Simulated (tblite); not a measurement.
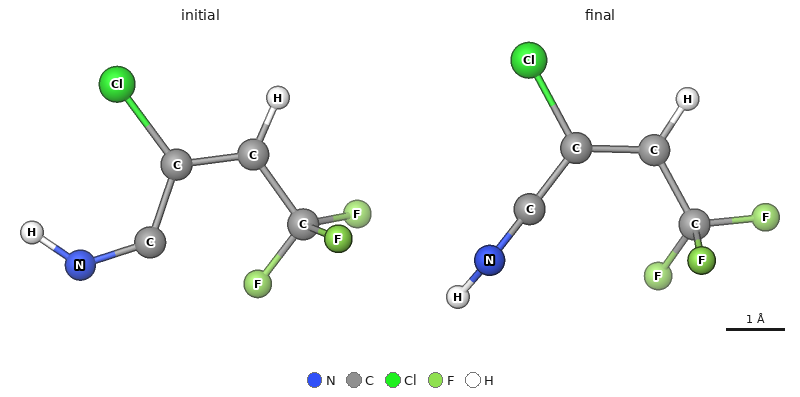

The structure of C₄H₂ClF₃N (multiplicity 2) before (left) and after (right) a relaxation, at one scale.

Style: ball-and-stick. Shown face on.

Computed with GFN2-xTB geometry optimisation, gas phase in tblite. 

What changed between the two?

After 103 geometry steps the energy has fallen by 40.6 kcal/mol. An H atom moves most after the best rigid fit: 1.22 Å. Largest moves by element: H 1.22 Å, F 0.75 Å, C 0.70 Å, N 0.53 Å, Cl 0.47 Å. Near-neighbour distances that change, for instance: C–C 1.432 → 1.346 Å, C–N 1.283 → 1.202 Å, C–F 1.394 → 1.336 Å, C–C 1.354 → 1.383 Å. Among the angles between lasting bonds that change: N–C–C 126.7° → 165.4°, C–C–Cl 124.7° → 114.1°, C–C–C 116.1° → 126.1°. Among other motions, groups turn about C–C by about 30°.

Timing: the GFN2-xTB geometry optimisation behind this (11 atoms in its input) needed 0.58 s of wall time on one thread of Arm Neoverse V2, with a peak memory of 0.18 GiB. The host was shared with other jobs, which can slow a run.
